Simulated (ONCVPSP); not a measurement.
# Pseudopotential generation for Ta: ONCV, PBE

Do these settings give a usable potential? It is generated, then checked for transferability, scattering, ghosts and hardness.

The numbers are computed with ONCVPSP 4.0.1.1 (patched build) (PBE, scalar-relativistic, spin-unpolarised reference atom).

### 1 Settings

Typed settings, in words:

```json
{"element": "tantalum (Ta, Z = 73)", "type": "optimised norm-conserving Vanderbilt (ONCV)", "frozen core": "[Kr] 4d10", "valence charge": "27", "reference configuration": "4f14 5s2 5p6 5d3 (charge +2)", "partial waves": "5s: rc 1.30 bohr, ncon 4, nbas 9, qcut 4.4 1/bohr, 2 projectors, debl 3.7 Ha; 5p: rc 1.95 bohr, ncon 4, nbas 9, qcut 8.4 1/bohr, 2 projectors, debl 2.9 Ha; 5d: rc 2.85 bohr, ncon 4, nbas 8, qcut 6.2 1/bohr, 1 projector; 4f: rc 0.55 bohr, ncon 4, nbas 7, qcut 22.1 1/bohr, 2 projectors, debl 3.7 Ha", "local potential": "polynomial inside 0.45 bohr (lpopt 5, dvloc0 0 Ha)", "core correction": "not asked for"}
```

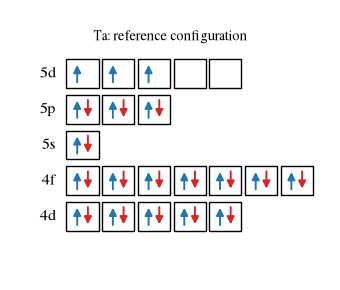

The outer shells as boxes. The arrows follow Hund's rule for the drawing; the calculation itself is spin-unpolarised.

### 2 Generation

Input file Ta.dat:

```
# ATOM AND REFERENCE CONFIGURATION
# atsym  z   nc   nv     iexc    psfile
  Ta 73.00    9    4        4      upf
#
#   n    l    f
    1    0    2.00
    2    0    2.00
    2    1    6.00
    3    0    2.00
    3    1    6.00
    3    2   10.00
    4    0    2.00
    4    1    6.00
    4    2   10.00
    4    3   14.00
    5    0    2.00
    5    1    6.00
    5    2    3.00
#
# PSEUDOPOTENTIAL AND OPTIMIZATION
# lmax
    3
#
#   l,   rc,      ep,       ncon, nbas, qcut
    0    1.30    0.00    4    9    4.40
    1    1.95    0.00    4    9    8.40
    2    2.85    0.00    4    8    6.20
    3    0.55    0.00    4    7   22.10
#
# LOCAL POTENTIAL
# lloc, lpopt,  rc(5),   dvloc0
    4    5    0.45    0.00
#
# VANDERBILT-KLEINMAN-BYLANDER PROJECTORs
# l, nproj, debl
    0    2    3.70
    1    2    2.90
    2    1    2.80
    3    2    3.70
#
# MODEL CORE CHARGE
# icmod, fcfact, rcfact
    0    0.00    0.00
#
# LOG DERIVATIVE ANALYSIS
# epsh1, epsh2, depsh
   -5.00    5.00    0.04
#
# OUTPUT GRID
# rlmax, drl
    6.00    0.01
#
# TEST CONFIGURATIONS
# ncnf
    4
# nvcnf
#   n    l    f
    5
    4    3   14.00
    5    0    2.00
    5    1    6.00
    5    2    3.00
    6    0    2.00
#
    5
    4    3   14.00
    5    0    2.00
    5    1    6.00
    5    2    3.00
    6    0    1.00
#
    4
    4    3   14.00
    5    0    2.00
    5    1    6.00
    5    2    2.00
#
    5
    4    3   14.00
    5    0    2.00
    5    1    5.00
    5    2    3.00
    6    0    2.00
#
```

Started as:

```sh
$ oncvpsp.x < Ta.dat > Ta.out
```

Output in Ta.out (without the consistency checks and plot data):

```text
ONCVPSP  (Optimized Norm-Conservinng Vanderbilt PSeudopotential)
scalar-relativistic version 4.0.1.1, modified

#   n    l    f        energy (Ha)
    1    0    2.00    -2.4764574E+03
    2    0    2.00    -4.2595024E+02
    2    1    6.00    -3.7331115E+02
    3    0    2.00    -9.8019507E+01
    3    1    6.00    -8.2365698E+01
    3    2   10.00    -6.4112756E+01
    4    0    2.00    -2.0440659E+01
    4    1    6.00    -1.5306633E+01
    4    2   10.00    -8.7378082E+00
    4    3   14.00    -1.4798100E+00
    5    0    2.00    -3.2543036E+00
    5    1    6.00    -2.0195508E+00
    5    2    3.00    -6.7295661E-01

Reference configufation results
  iterations    32
  all-electron total energy (Ha)   -1.56036977D+04

Begin loop to  construct optimized pseudo wave functions
and semi-local pseudopoentials for all angular momenta

   Wellstate for l =  0  n =  7
     eigenvalue =   0.4457
     asymptotic potential =   0.9457
     half-point radius =  3.3374

Calculating optimized projector #   1

 for l=   0

    Fraction of norm inside rc  0.738309
    Optimizing pswf for qcut=   4.41 a_B^-1,  ecut=   9.71 Ha
    Residual kinetic energy error=  5.98D-02 Ha

    Energy error per electron        Cutoff
         Ha          eV             Ha
         0.01000     0.27211       68.60
         0.00100     0.02721      137.28
         0.00010     0.00272      171.58
         0.00001     0.00027      243.54

Calculating optimized projector #   2

 for l=   0

    Fraction of norm inside rc  0.030904
    Optimizing pswf for qcut=   4.41 a_B^-1,  ecut=   9.71 Ha
    Residual kinetic energy error=  1.65D-02 Ha

    Energy error per electron        Cutoff
         Ha          eV             Ha
         0.01000     0.27211       11.38
         0.00100     0.02721       32.01
         0.00010     0.00272       91.10
         0.00001     0.00027      143.85

   Wellstate for l =  1  n =  7
     eigenvalue =   0.8804
     asymptotic potential =   1.3804
     half-point radius =  3.5311

Calculating optimized projector #   1

 for l=   1

    Fraction of norm inside rc  0.917288
    Optimizing pswf for qcut=   8.39 a_B^-1,  ecut=  35.23 Ha
    Residual kinetic energy error=  6.90D-09 Ha

    Energy error per electron        Cutoff
         Ha          eV             Ha
         0.01000     0.27211        8.00
         0.00100     0.02721       16.43
         0.00010     0.00272       22.44
         0.00001     0.00027       26.50

Calculating optimized projector #   2

 for l=   1

    Fraction of norm inside rc  0.089384
    Optimizing pswf for qcut=   8.39 a_B^-1,  ecut=  35.23 Ha
    Residual kinetic energy error=  4.77D-08 Ha

    Energy error per electron        Cutoff
         Ha          eV             Ha
         0.01000     0.27211        7.42
         0.00100     0.02721       17.16
         0.00010     0.00272       23.68
         0.00001     0.00027       28.26

Calculating optimized projector #   1

 for l=   2

    Fraction of norm inside rc  0.858318
    Optimizing pswf for qcut=   6.20 a_B^-1,  ecut=  19.21 Ha
    Residual kinetic energy error=  8.94D-09 Ha

    Energy error per electron        Cutoff
         Ha          eV             Ha
         0.01000     0.27211        8.71
         0.00100     0.02721       11.33
         0.00010     0.00272       13.50
         0.00001     0.00027       15.34

   Wellstate for l =  3  n =  6
     eigenvalue =   2.2202
     asymptotic potential =   2.7202
     half-point radius =  2.6527

Calculating optimized projector #   1

 for l=   3

    Fraction of norm inside rc  0.478259
    Optimizing pswf for qcut=  22.07 a_B^-1,  ecut= 243.60 Ha
    Residual kinetic energy error=  3.47D-02 Ha

    Energy error per electron        Cutoff
         Ha          eV             Ha
         0.01000     0.27211      397.89
         0.00100     0.02721      660.95
         0.00010     0.00272      878.51
         0.00001     0.00027     1241.74

Calculating optimized projector #   2

 for l=   3

    Fraction of norm inside rc  0.019925
    Optimizing pswf for qcut=  22.07 a_B^-1,  ecut= 243.60 Ha
    Residual kinetic energy error=  2.31D-03 Ha

    Energy error per electron        Cutoff
         Ha          eV             Ha
         0.01000     0.27211      212.10
         0.00100     0.02721      261.40
         0.00010     0.00272      530.87
         0.00001     0.00027      879.88

Construct Vanderbilt / Kleinmman-Bylander projectors

B matrix Hermiticity error, ll=   0
   1   2   -4.6908E-04

  Orthonormal projector coefficients  5.6834E+01  7.7605E+00

B matrix Hermiticity error, ll=   1
   1   2   -3.1634E-04

  Orthonormal projector coefficients  2.7533E+01  1.2038E+00

B matrix Hermiticity error, ll=   3
   1   2   -8.5444E-04

  Orthonormal projector coefficients -1.1500E+02 -2.0977E+01

Pseudoatom total energy -335.771938

Diagnostic tests using Vanderbilt-Kleinman-Bylander pseudopotentials
  1 or more projectors used as specified by nproj input data

   l    rcore       rmatch      e in        delta e   norm test  slope test

   0   1.3023987   1.3419424  -3.2543036  -0.0000283   1.0001518   1.0001715
   0   1.3023987   1.3419424   0.4456964  -0.0008275   1.0184988   1.0184988

   1   1.9561703   2.0155638  -2.0195508  -0.0000004   1.0001316   1.0001351
   1   1.9561703   2.0155638   0.8804492   0.0000345   1.0002233   1.0002233

   2   2.8515398   2.9381188  -0.6729566  -0.0000005   0.9999980   1.0000036

   3   0.5503446   0.5670543  -1.4798100   0.0011956   1.0006277   0.9999833
   3   0.5503446   0.5670543   2.2201899  -0.0001609   1.0013979   1.0013979

 Testing for bound ghosts
   n   l    E NL Schr. Eq   E Basis Diag.   E Cutoff

       0                      -52.876036    205.71  WARNING - GHOST(-)
   1   0       -3.254332       -3.254233    205.71

       1                      -31.557184    103.69  WARNING - GHOST(-)
   2   1       -2.019551       -2.019541    103.69

       2                      -11.426398     31.86  WARNING - GHOST(-)
   3   2       -0.672957       -0.672891     31.86

   4   3       -1.478614       -1.387940    974.88

 Testing for highly-localized positive-energy ghosts
       l    <radius>/rc     E Basis Diag.   E Cutoff

       0        0.292154        0.495466    205.71  WARNING - GHOST(+)

Test configuration 0

   n   l     f        eae           eps        diff
   1   0  2.0000-2476.45735862
   2   0  2.0000 -425.95023915
   2   1  6.0000 -373.31114770
   3   0  2.0000  -98.01950689
   3   1  6.0000  -82.36569763
   3   2 10.0000  -64.11275572
   4   0  2.0000  -20.44065925
   4   1  6.0000  -15.30663254
   4   2 10.0000   -8.73780818
   4   3 14.0000   -1.47981005   -1.47861443    1.20D-03
   5   0  2.0000   -3.25430359   -3.25433190   -2.83D-05
   5   1  6.0000   -2.01955083   -2.01955125   -4.12D-07
   5   2  3.0000   -0.67295661   -0.67295714   -5.31D-07

    Total energies and differences
      AE_ref= -1.56036977D+04  AE_tst= -1.56036977D+04  dif=  0.00D+00
      PS_ref= -3.35771938D+02  PS_tst= -3.35771938D+02  dif=  5.68D-14
      PSP excitation error= -5.68D-14

Test configuration 1

   n   l     f        eae           eps        diff
   1   0  2.0000-2475.88045401
   2   0  2.0000 -425.37754144
   2   1  6.0000 -372.73829328
   3   0  2.0000  -97.44699169
   3   1  6.0000  -81.79317025
   3   2 10.0000  -63.54042099
   4   0  2.0000  -19.86799041
   4   1  6.0000  -14.73402809
   4   2 10.0000   -8.16546463
   4   3 14.0000   -0.90786717   -0.90211322    5.75D-03
   5   0  2.0000   -2.68280139   -2.68124641    1.55D-03
   5   1  6.0000   -1.44789044   -1.44728874    6.02D-04
   5   2  3.0000   -0.13196212   -0.13184783    1.14D-04
   6   0  2.0000   -0.20000968   -0.19996040    4.93D-05

    Total energies and differences
      AE_ref= -1.56036977D+04  AE_tst= -1.56045591D+04  dif= -8.61D-01
      PS_ref= -3.35771938D+02  PS_tst= -3.36633577D+02  dif= -8.62D-01
      PSP excitation error=  2.29D-04

Test configuration 2

   n   l     f        eae           eps        diff
   1   0  2.0000-2476.14704793
   2   0  2.0000 -425.64233993
   2   1  6.0000 -373.00315223
   3   0  2.0000  -97.71189400
   3   1  6.0000  -82.05807631
   3   2 10.0000  -63.80521892
   4   0  2.0000  -20.13295369
   4   1  6.0000  -14.99895064
   4   2 10.0000   -8.43025950
   4   3 14.0000   -1.17255225   -1.16880111    3.75D-03
   5   0  2.0000   -2.94752401   -2.94662291    9.01D-04
   5   1  6.0000   -1.71333955   -1.71293886    4.01D-04
   5   2  3.0000   -0.38537274   -0.38526737    1.05D-04
   6   0  1.0000   -0.42703163   -0.42697105    6.06D-05

    Total energies and differences
      AE_ref= -1.56036977D+04  AE_tst= -1.56042480D+04  dif= -5.50D-01
      PS_ref= -3.35771938D+02  PS_tst= -3.36322344D+02  dif= -5.50D-01
      PSP excitation error=  1.80D-04

Test configuration 3

   n   l     f        eae           eps        diff
   1   0  2.0000-2476.92228184
   2   0  2.0000 -426.41691841
   2   1  6.0000 -373.77788362
   3   0  2.0000  -98.48297828
   3   1  6.0000  -82.82919025
   3   2 10.0000  -64.57679524
   4   0  2.0000  -20.90400410
   4   1  6.0000  -15.77021391
   4   2 10.0000   -9.20174220
   4   3 14.0000   -1.94273879   -1.93671110    6.03D-03
   5   0  2.0000   -3.71296860   -3.71107499    1.89D-03
   5   1  6.0000   -2.46752063   -2.46670633    8.14D-04
   5   2  2.0000   -1.07045410   -1.06953331    9.21D-04

    Total energies and differences
      AE_ref= -1.56036977D+04  AE_tst= -1.56028303D+04  dif=  8.67D-01
      PS_ref= -3.35771938D+02  PS_tst= -3.34904741D+02  dif=  8.67D-01
      PSP excitation error=  2.23D-04

Test configuration 4

   n   l     f        eae           eps        diff
   1   0  2.0000-2476.37956387
   2   0  2.0000 -425.86062282
   2   1  6.0000 -373.22297136
   3   0  2.0000  -97.92050962
   3   1  6.0000  -82.26691210
   3   2 10.0000  -64.01437914
   4   0  2.0000  -20.34311910
   4   1  6.0000  -15.20987246
   4   2 10.0000   -8.64144997
   4   3 14.0000   -1.37868880   -1.37876432   -7.55D-05
   5   0  2.0000   -3.13102827   -3.13380358   -2.78D-03
   5   1  5.0000   -1.87633484   -1.88022869   -3.89D-03
   5   2  3.0000   -0.48705543   -0.48644284    6.13D-04
   6   0  2.0000   -0.47529744   -0.47545456   -1.57D-04

    Total energies and differences
      AE_ref= -1.56036977D+04  AE_tst= -1.56029061D+04  dif=  7.92D-01
      PS_ref= -3.35771938D+02  PS_tst= -3.34977250D+02  dif=  7.95D-01
      PSP excitation error= -3.08D-03
```

Wall time 8.1 s (1 thread of Neoverse-N1, shared host).

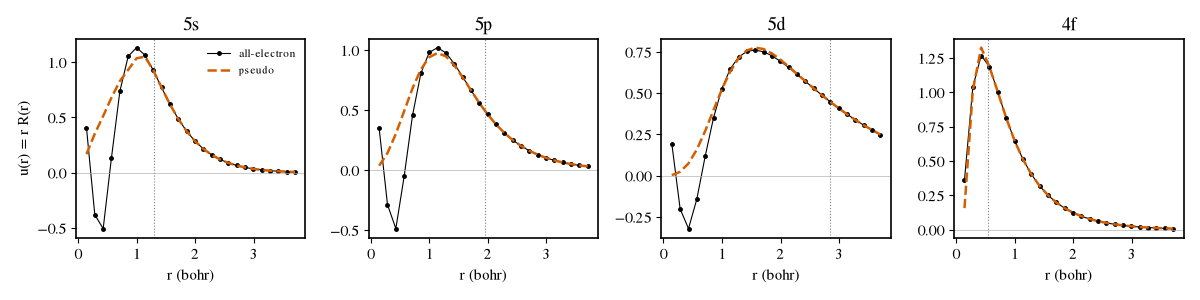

Bound waves of the atom and their pseudo partners (5s, 5p, 5d, 4f), with the matching radii dotted. The curves join 26 sampled radii, too few to resolve the innermost nodes.

### 3 Transferability, from the output's test configurations

Energies count from the reference configuration 4f14 5s2 5p6 5d3; the error is all-electron less pseudo.

| valence configuration | charge | ΔE all-electron (eV) | error AE − PS (meV) |
| --- | --- | --- | --- |
| 4f14 5s2 5p6 5d3 6s2 | 0 | -23.440 | +6.2 |
| 4f14 5s2 5p6 5d3 6s1 | +1 | -14.972 | +4.9 |
| 4f14 5s2 5p6 5d2 | +3 | 23.604 | +6.1 |
| 4f14 5s2 5p5 5d3 6s2 | +1 | 21.541 | -84 |

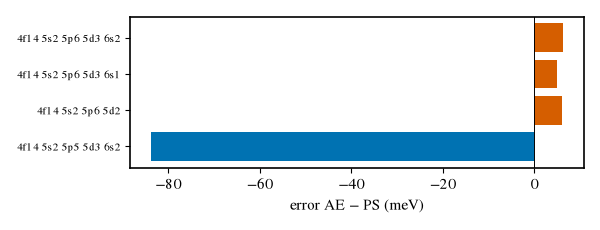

Error of the potential in each test configuration.

### 4 Scattering by logarithmic derivatives

Taken from the files of the generation run. The phase is arctan(r·R′/R) of the radial function R, unwrapped, with energies in Ha. A pole is an energy at which the radial function vanishes at the test radius. The pseudo phase is shifted by a multiple of π to meet the all-electron one at the reference energy. Levels narrower than the energy grid can be missing from the poles. The last column is the largest difference on the grid between −0.5 and +0.5 Ha.

```tsv
channel	radius (bohr)	reference (Ha)	poles AE	poles PS	window around the reference with phases within 0.05 rad (Ha)	largest difference near zero (rad)
s	1.32	-3.25	-0.73	-0.73, 0.52	below 0.5	0.000
p	1.98	-2.02	-1.61, 4.88	-1.61, 4.77	the whole range	0.000
d	2.89	-0.67	-0.47, 2.12	-0.47, 2.22	below 0.3	0.051
f	0.56	-1.48	none	none	the whole range	0.000
```

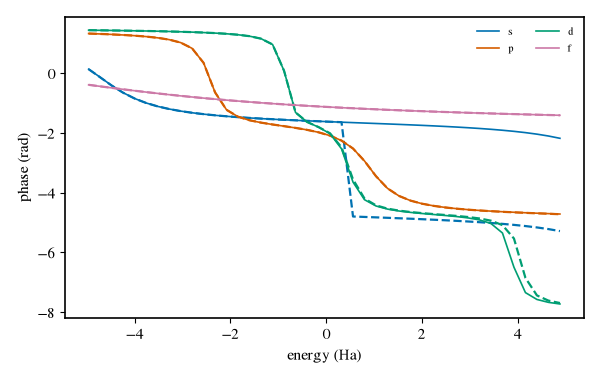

Phases by channel: all-electron solid, pseudo dashed.

### 5 Plane-wave cutoff and ghosts

Read off the output, the cutoffs (Ha) at which the residual kinetic energy of the hardest occupied pseudo-wave falls to 1 and 0.1 mHa per electron: 661 Ha and 879 Ha.

The program's own ghost test: GHOST(-) flagged for s at -1438.8 eV, p at -858.7 eV, d at -310.9 eV; GHOST(+) flagged for s at 13.5 eV.

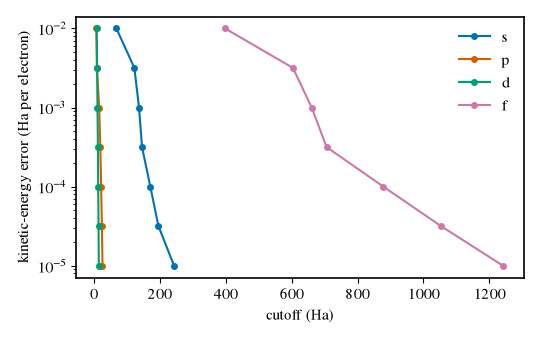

Convergence profile of the first projector's wave in each channel.

### 6 Results

| quantity | value |
| --- | --- |
| cutoffs for 1 and 0.1 mHa per electron, occupied waves | 661 Ha and 879 Ha |
| bound ghosts | s at -1438.83 eV, p at -858.71 eV, d at -310.93 eV |
| GHOST(+) flags | s at 13 eV |
| largest miss of a reference level | 33 meV (4f) |
| largest test error (AE − PS) | -84 meV, for 4f14 5s2 5p5 5d3 6s2 |
| largest phase difference near zero energy, channels read | 0.051 rad |

What this shows: It has a bound ghost (s, p, d), a state that the atom doesn't have, and that rules the file out. Already in the reference configuration the 4f level is off by 33 meV. The worst unpolarised test, 4f14 5s2 5p5 5d3 6s2, is off by 84 meV on 21.5 eV; by total energies transferability rates as fair. The potential is very hard: the looser tolerance needs 661 Ha. At the looser tolerance the 4f wave is the slowest; 5s needs 137 Ha. Near zero energy the largest phase difference among the channels read is 0.05 rad, in the d channel. The pseudo curves have a pole with no partner nearby in the atom's: s at 0.52 Ha. At positive energy that is a spurious or a displaced resonance. The program also flags highly localised states, GHOST(+) (s).
